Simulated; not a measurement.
# ZnCd2Se3: one candidate of a structure search, part 2 of 3

Where does this trial cell of ZnCd2Se3 go when cell and atoms are let free?

DFT PBE, scalar-relativistic, plane waves, PAW. Earlier steps stand in the parts before.

### 3 Coarse relaxation

Contents of input.yaml:

```yaml
crystal:
  lattice:
    - [4.10493775, 0.0, 0.0]
    - [-2.05246887, 3.55498037, 0.0]
    - [0.0, 0.0, 20.20496044]
  atoms:
    - { symbol: Zn, position: [0.66666667, 0.33333333, 0.5] }
    - { symbol: Zn, position: [0.66666667, 0.33333333, 0.83333333] }
    - { symbol: Cd, position: [0.33333333, 0.66666667, 0.0] }
    - { symbol: Cd, position: [0.33333333, 0.66666667, 0.33333333] }
    - { symbol: Cd, position: [0.33333333, 0.66666667, 0.66666667] }
    - { symbol: Cd, position: [0.66666667, 0.33333333, 0.16666667] }
    - { symbol: Se, position: [0.33333333, 0.66666667, 0.12833333] }
    - { symbol: Se, position: [0.33333333, 0.66666667, 0.46166666] }
    - { symbol: Se, position: [0.33333333, 0.66666667, 0.795] }
    - { symbol: Se, position: [0.66666667, 0.33333333, 0.295] }
    - { symbol: Se, position: [0.66666667, 0.33333333, 0.62833333] }
    - { symbol: Se, position: [0.66666667, 0.33333333, 0.96166666] }
basis:
  ecutwfc: 420
kpoints:
  mp_grid: { grid: [6, 6, 1] }
hamiltonian:
  xc: pbe
scf:
  occupations: { method: gaussian, width: 0.1 }
  lower_state_search: "off"
output:
  forces: true
  stress: true
  eigenvalues: true
relax:
  adjacent_minimum: "off"
  f_tol: 0.04
  max_steps: 70
  cell: { stress_tol: 0.4 }
```

Launch:

```sh
> dft run input.yaml --threads 1 --pin off --max-ram 2560MiB --backend cpu --events-out ev --progress --plain --runs-dir out
```

The program printed:

```text
Warning: RAYON_NUM_THREADS=1 ignored (pool sized by the plan → 1); use --threads N
Engine: dft, x86_64-unknown-linux-gnu
Pseudopotentials: kind: paw
Pseudopotential: Zn, paw, valence charge 12, recommended cutoff 420 eV (normal), Zn.paw
Pseudopotential: Cd, paw, valence charge 20, recommended cutoff 420 eV (normal), Cd.paw
Pseudopotential: Se, paw, valence charge 16, recommended cutoff 420 eV (normal), Se.paw
Functional definition: PBE
  parameter kappa = 0.804
  parameter beta = 0.06672455060314922
  exchange = pbe_x(kappa = kappa, mu = beta*pi^2/3)
  correlation = pbe_c(beta = beta)
Crystal: 12 atoms, lattice volume = 294.850 Å³
Basis set: ecut = 420 eV, 5707 PW (Γ), exchange–correlation on 60×60×288 points (8 copies of the dense FFT grid, shifted against one another)
Bands: 120, of which v1, the nominal top of the filled ones, is band 100 counted from 1 (99 counted from 0)
Symmetry: 6 space group operations
Space group: P3m1 (ITA 156), of the structure as read, at distance tolerance 6.7e-5 Å
k-points: 7 of 36 (time reversal used)
Non-local potential: Zn, projectors of the file, l = 0: 2, l = 1: 2, l = 2: 3, l = 3: 1
Non-local potential: Cd, projectors of the file, l = 0: 3, l = 1: 2, l = 2: 2, l = 3: 1
Non-local potential: Se, projectors of the file, l = 0: 2, l = 1: 2, l = 2: 3, l = 3: 1
PAW form: soft (Blöchl's): semilocal exchange-correlation on the pseudo side does not see the compensation charge
PAW one-centre angular grid: Zn, 590 points (default); XC on 64 Gauss nodes
PAW one-centre angular grid: Cd, 590 points (default); XC on 64 Gauss nodes
PAW one-centre angular grid: Se, 590 points (default); XC on 64 Gauss nodes
Initial density: superposition of atomic densities (neutral atoms: chi_scale 0, normalization atom), corrected by the library's trained network
Initial wavefunctions: pseudopotential atomic-orbital guess
Functional: x = pbe(κ = 0.804, μ = 0.2195149727645171), c = pbe(β = 0.06672455060314922)
SCF iter   1: F=—  HF=-72476.644508 eV  |F-HF|=—  |Δ(HF+E_count)|=         —  Δρ=6.89e-4  dr2=3.65e-3  ethr=1.77e-3  ⟨swp⟩=6.1  Hψ=2945  notcnv=0  defer=7
preconditioner: auto → Resta (q_TF=auto, 2.557 Å⁻¹)  ε∞=4.6  [insulator: Δε(μ)=0.901 eV  Ē_g=11.899 eV  σ=0.100 eV  W_gap=1.00  n_scr=82 (ndim 8)  ℏωp=22.5 eV  f_vac=0.153  D(μ)=0.00/eV (n_scr^D=0)  ε∞_Penn≈4.6]
SCF iter   2: F=—  HF=-72476.648916 eV  |F-HF|=—  |Δ(HF+E_count)|=   4.41e-3  Δρ=4.19e-4  dr2=9.18e-4  ethr=1.83e-6  ⟨swp⟩=2.3  Hψ=1533  notcnv=0  defer=8
SCF iter   3: F=—  HF=-72476.648919 eV  |F-HF|=—  |Δ(HF+E_count)|=   2.77e-6  Δρ=1.98e-4  dr2=1.18e-4  ethr=4.59e-7  ⟨swp⟩=2.0  Hψ=1117  notcnv=0  defer=8
SCF iter   4: F=—  HF=-72476.648927 eV  |F-HF|=—  |Δ(HF+E_count)|=   8.80e-6  Δρ=1.02e-4  dr2=3.20e-5  ethr=5.91e-8  ⟨swp⟩=2.0  Hψ=1336  notcnv=0  defer=8
SCF iter   5: F=—  HF=-72476.649151 eV  |F-HF|=—  |Δ(HF+E_count)|=   2.23e-4  Δρ=5.35e-5  dr2=1.03e-5  ethr=1.60e-8  ⟨swp⟩=2.0  Hψ=939  notcnv=0  defer=8
SCF iter   6: F=—  HF=-72476.649158 eV  |F-HF|=—  |Δ(HF+E_count)|=   7.58e-6  Δρ=2.17e-5  dr2=2.11e-6  ethr=5.17e-9  ⟨swp⟩=2.0  Hψ=1111  notcnv=0  defer=8
SCF iter   7: F=—  HF=-72476.649160 eV  |F-HF|=—  |Δ(HF+E_count)|=   1.49e-6  Δρ=7.62e-6  dr2=1.91e-7  ethr=1.05e-9  ⟨swp⟩=2.0  Hψ=1336  notcnv=0  defer=8
SCF iter   8: F=-72476.649160 eV  HF=-72476.649160 eV  |F-HF|=4.26e-8  |Δ(HF+E_count)|=   2.69e-7  Δρ=2.98e-6  dr2=3.02e-8  ethr=5.00e-11  ⟨swp⟩=9.4  Hψ=4020  notcnv=0
SCF 1 converged in 8 iterations: F = -72476.649160 eV  dr2 = 3.02e-8
relax step   1: F+E_penalty+E_count = -72476.64916005 eV  Δ(F+E_penalty+E_count) = +0.000e0 eV  max|allowed force component| = 1.542e0 eV/Å  Δτ_max = 0.0000 Å  P = +8.364 GPa  Ω = 294.850 Å³  (8 SCF iters, dr2 threshold 1.00e-7 eV, accepted)
[... 16 lines left out ...]
relax step   2: F+E_penalty+E_count = -72477.88195015 eV  Δ(F+E_penalty+E_count) = -1.233e0 eV  max|allowed force component| = 4.321e-1 eV/Å  Δτ_max = 0.1946 Å  P = +0.262 GPa  Ω = 330.647 Å³  energy of the carried Pulay correction = -8.988e-3 eV  (9 SCF iters, dr2 threshold 1.20e-6 eV, accepted)
[... 13 lines left out ...]
relax step   3: F+E_penalty+E_count = -72477.93135904 eV  Δ(F+E_penalty+E_count) = -4.941e-2 eV  max|allowed force component| = 1.356e-1 eV/Å  Δτ_max = 0.0754 Å  P = -0.072 GPa  Ω = 332.396 Å³  energy of the carried Pulay correction = -9.401e-3 eV  (8 SCF iters, dr2 threshold 1.20e-6 eV, accepted)
[... 11 lines left out ...]
relax step   4: F+E_penalty+E_count = -72477.93799736 eV  Δ(F+E_penalty+E_count) = -6.638e-3 eV  max|allowed force component| = 3.229e-2 eV/Å  Δτ_max = 0.0221 Å  P = -0.002 GPa  Ω = 331.908 Å³  energy of the carried Pulay correction = -9.286e-3 eV  (6 SCF iters, dr2 threshold 1.15e-6 eV, accepted)
[... 11 lines left out ...]
relax step   5: F+E_penalty+E_count = -72477.94598430 eV  Δ(F+E_penalty+E_count) = -7.987e-3 eV  max|allowed force component| = 3.199e-2 eV/Å  Δτ_max = 0.0000 Å  P = -0.015 GPa  Ω = 331.908 Å³  stress off target by 5.72e-2 GPa  SCF on the basis re-selected at this cell (its energy is not comparable with the rows above)  (7 SCF iters)
basis re-selected at this cell: Δ(F+E_penalty+E_count) = -7.987e-3 eV, ΔP = -0.013 GPa vs the last step (what re-selecting the basis moved, of the pressure what is left beyond the Pulay correction that the steps carried, after the strain that the cell walked since its last selection, with what the two solves' SCF thresholds leave and, on support functions, any second-order correction that the steps lacked; it is no measure of the basis error at this ecutwfc). This SCF's stress stands 5.72e-2 GPa from its target on what of the cell is left free (relax.cell.stress_tol is 4.00e-1 GPa) and its largest allowed force component is 3.20e-2 eV/Å (relax.f_tol is 4.00e-2 eV/Å): within both
SCF converged after 7 iterations
Free energy (F): -72477.945984 eV
Harris-Foulkes:  -72477.945984 eV  (|F-HF|=1.47e-8)
Internal energy: -72477.945983 eV  (E = F + TS)
E sigma→0 (E₀):  -72477.945984 eV
Entropy (-TS):   -0.000001 eV (-0.000 meV/atom)
Fermi energy:    6.969673 eV
--- Per-component energies (eV) ---
  E_band       = -4433.606754
  E_kinetic    = 2989.496572
  E_local      = -35224.981489  (includes V_loc(G=0)·N_el)
  E_nonlocal   = -2209.946870
  E_hartree    = 16617.096993
  E_xc         = -1603.567223
  E_vxc        = -1575.425495  (∫ρ·V_xc dr)
  E_paw        = -31460.563802  (= ΣΔE_a)
  E_vpaw       = -1646.943688  (= ΣTr[D̂ρ^β])
  E_aug_tail   = -0.004335  (compensation charges beyond the density's cutoff)
  E_ewald      = -21585.475829
  E_smearing   = -0.000001  (= −TS)
  E_closure    = 0.000000  (closes the sum)
  Σ components = -72477.945984   (vs F -72477.945984, Δ=0.00e0)
--- Forces (eV/Å), atoms counted from 1 ---
  atom   1  Zn     0.00000000    -0.00000000    -0.03198904
  atom   2  Zn     0.00000000    -0.00000000    -0.01595471
  atom   3  Cd    -0.00000000     0.00000000     0.02270051
  atom   4  Cd    -0.00000000     0.00000000     0.00348416
  atom   5  Cd     0.00000000     0.00000000     0.01104018
  atom   6  Cd     0.00000000    -0.00000000     0.01477889
  atom   7  Se    -0.00000000     0.00000000    -0.02445881
  atom   8  Se    -0.00000000     0.00000000     0.00786664
  atom   9  Se    -0.00000000     0.00000000    -0.00958855
  atom  10  Se     0.00000000    -0.00000000    -0.00938157
  atom  11  Se     0.00000000    -0.00000000     0.02242605
  atom  12  Se     0.00000000    -0.00000000     0.00908561
  max |Σ_I F_I| component: 9.36e-6 eV/Å
--- Stress (GPa, compression-positive) ---
        0.005443      -0.000000       0.000000
       -0.000000       0.005443       0.000000
        0.000000       0.000000      -0.057154
  P = ⅓ Tr σ = -0.0154 GPa (-0.154 kbar)
--- Band table (eV; the first three rows and the last of 7) ---
  k-point 0: bands = ["-94.9549", "-94.9401", "-94.9288", "-94.9099", "-56.0248", "-56.0248", "-56.0225", "-56.0108", "-56.0108", "-56.0056", "-55.9990", "-55.9990", "-55.9960", "-55.9809", "-55.9809", "-55.9748", "-40.1607", "-40.1607", "-40.1495", "-40.1495", "-40.1485", "-40.1324", "-40.1324", "-40.1215", "-40.1215", "-40.1206", "-39.9703", "-39.9640", "-39.9640", "-39.9519", "-39.9519", "-39.9496", "-39.9474", "-39.9431", "-39.9431", "-39.9414", "-39.9414", "-39.9305", "-39.9305", "-39.9279", "-39.9279", "-39.9223", "-39.9161", "-39.9161", "-39.9022", "-39.9022", "-5.9557", "-5.8732", "-5.7234", "-5.5600", "-5.5396", "-5.4448", "-1.1758", "-1.1758", "-1.1588", "-1.1513", "-1.1513", "-1.1448", "-1.1448", "-1.1135", "-1.1135", "-1.0032", "-0.9983", "-0.8730", "-0.8730", "-0.8626", "-0.8626", "-0.8453", "-0.8453", "-0.8239", "-0.8239", "-0.7620", "0.3112", "0.3112", "0.3382", "0.3382", "0.3834", "0.4772", "0.5275", "0.5275", "0.5532", "0.5532", "2.2034", "3.0177", "3.0958", "4.7722", "4.8673", "5.7706", "5.7706", "5.8840", "5.8840", "6.1867", "6.1867", "6.4602", "6.4602", "6.4875", "6.4953", "6.4953", "6.6796", "6.6796", "7.2482", "8.4185", "8.5520", "8.9544", "9.0367", "9.2950", "11.9454", "12.2216", "12.2918", "12.2918", "12.4007", "12.4007", "12.5753", "12.8616", "12.8616", "13.0777", "13.2795", "13.2795", "13.3338", "13.3338"]
[... 3 lines left out ...]
--- Relaxed structure (4 steps of the walk, 4 accepted, 1 SCFs on fresh bases) ---
  F+E_penalty+E_count = -72477.94598430 eV   max|allowed force component| = 3.199e-2 eV/Å   (the final SCF, on the basis selected at the relaxed cell)
  cell:  # Å, volume = 331.9085 Å³
    - [4.2618292658058845, -2.997083631960276e-9, 2.1720635028465104e-17]
    - [-2.1309146303073914, 3.6908524122784208, -1.0860317514232554e-17]
    - [1.0691138291519118e-16, -7.51842431519221e-26, 21.100639583847943]
  atoms:
    - { symbol: Zn, position: [0.6666666666666666, 0.3333333333333333, 0.505005791906263] }
    - { symbol: Zn, position: [0.6666666666666666, 0.3333333333333333, 0.8313436929570416] }
    - { symbol: Cd, position: [0.33333333333333326, 0.6666666666666666, -0.004444440535366079] }
    - { symbol: Cd, position: [0.33333333333333326, 0.6666666666666666, 0.34304921592514764] }
    - { symbol: Cd, position: [0.3333333333333333, 0.6666666666666666, 0.6694129281099563] }
    - { symbol: Cd, position: [0.6666666666666666, 0.3333333333333333, 0.1692081896256709] }
    - { symbol: Se, position: [0.33333333333333326, 0.6666666666666666, 0.1223485744196322] }
    - { symbol: Se, position: [0.3333333333333333, 0.6666666666666666, 0.47011144431927687] }
    - { symbol: Se, position: [0.3333333333333333, 0.6666666666666666, 0.7965640008926931] }
    - { symbol: Se, position: [0.6666666666666666, 0.3333333333333333, 0.2958959322434953] }
    - { symbol: Se, position: [0.6666666666666666, 0.3333333333333333, 0.622538159586856] }
    - { symbol: Se, position: [0.6666666666666666, 0.3333333333333333, 0.9489664905493331] }
```

It took 3.4 min on 1 thread of AMD EPYC (Zen 3), shared host; peak memory 0.74 GiB.

The steps of the relaxation:

```csv
step,E - E(step 1) (eV/cell),largest force component (eV/Å),pressure (GPa),volume (Å³)
1,0.0000,1.5424,8.36,294.85
2,-1.2328,0.4321,0.26,330.65
3,-1.2822,0.1356,-0.07,332.40
4,-1.2888,0.0323,0.00,331.91
5,-1.2968,0.0320,-0.02,331.91
```

Step 1 is the start. Step 5 repeats the geometry before it on a plane-wave basis chosen anew for that cell, so its energy need not be comparable with the rows above.

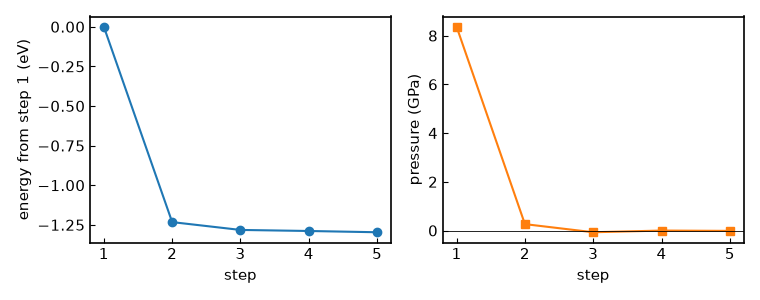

Energy and pressure along the relaxation.

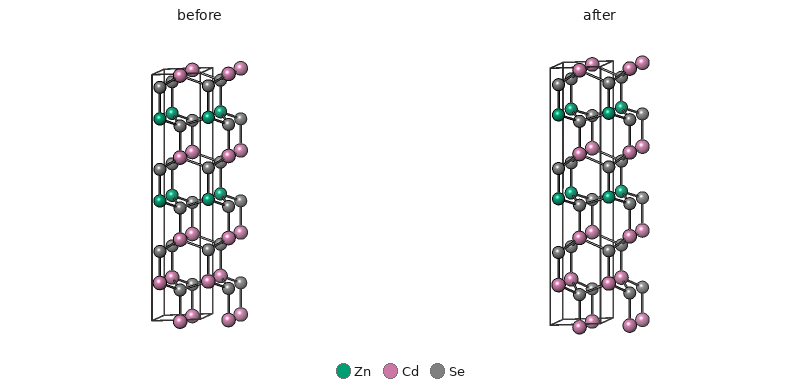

The structure before (left) and after (right) the relaxation, drawn at the same scale.

|  | before | after | change |
| --- | --- | --- | --- |
| a (Å) | 4.105 | 4.262 | +3.8 % |
| b (Å) | 4.105 | 4.262 | +3.8 % |
| c (Å) | 20.205 | 21.101 | +4.4 % |
| volume (Å³/atom) | 24.57 | 27.66 | +12.6 % |
| shortest distance (Å) | 2.493 | 2.480 | -0.5 % |
| space group (0.01 Å) | P3m1 | P3m1 | same |

The run keeps the 6 symmetry operations of the start, so it could not have lowered the symmetry.

(Part 2 of 3 ends here.)
